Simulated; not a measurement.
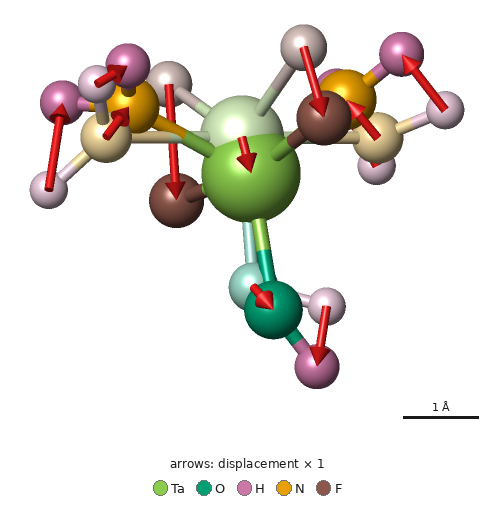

This is a relaxation of TaN2H5OF2. The starting structure is drawn faded, the final one solid; red arrows show the displacements, at their true length. The two geometries are superimposed by the best rigid fit.

Style: ball-and-stick. Shown at a tilt.

The run prepares the start of a later molecular dynamics calculation, from a guessed geometry.

Computed with an electronic-structure code, RKS B3LYP-D4/def2-SVP.

Input
```yaml
crystal:
  periodic: [false, false, false]
  atoms:
    - { symbol: Ta, position_ang: [0.0, 0.0, 0.0] }
    - { symbol: O, position_ang: [2.02, 0.0, 0.0] }
    - { symbol: H, position_ang: [2.3571, -0.5308, 0.7903] }
    - { symbol: "N", position_ang: [0.0, 0.0, 2.16] }
    - { symbol: H, position_ang: [-0.2456, -0.8845, 2.69] }
    - { symbol: H, position_ang: [0.2456, 0.8845, 2.69] }
    - { symbol: "N", position_ang: [0.0, 0.0, -2.16] }
    - { symbol: H, position_ang: [-0.6116, -0.6845, -2.69] }
    - { symbol: H, position_ang: [0.6116, 0.6845, -2.69] }
    - { symbol: F, position_ang: [-0.965, 1.6714, 0.0] }
    - { symbol: F, position_ang: [-0.965, -1.6714, 0.0] }
basis:
  gaussian: { orbitals: def2-SVP }
hamiltonian:
  xc: b3lyp
  dispersion: d4
relax:
  f_tol: 0.02
  max_steps: 40
```

Command:
```bash
dft run input.yaml --threads 2 --pin off --max-ram 3072MiB --backend cpu --events-out ev --progress --plain --runs-dir out
```

> What happened in the run?

After 14 geometry steps the energy has fallen by 40.1 kcal/mol. Largest force component: 1.9 eV/Å at the start, 0.0095 eV/Å at the end. The atom that moves furthest after the best rigid fit is F10 (1.55 Å). By element the largest moves are F 1.55 Å, H 1.33 Å, N 0.67 Å, O 0.52 Å, Ta 0.51 Å. Among the contacts that change: Ta1–N4 2.160 → 1.993 Å, Ta1–O2 2.020 → 1.904 Å, O2–H3 1.010 → 0.961 Å, N4–H5 1.060 → 1.018 Å. Among the angles between lasting bonds that change: N4–Ta1–N7 180.0° → 120.9°, F10–Ta1–F11 120.0° → 167.9°, Ta1–O2–H3 109.5° → 145.2°. Among other motions, groups turn about Ta1–O2 by about 35°. Cost: 92 s on 2 threads of Arm Neoverse V1, on a shared host, peak memory 0.32 GiB.
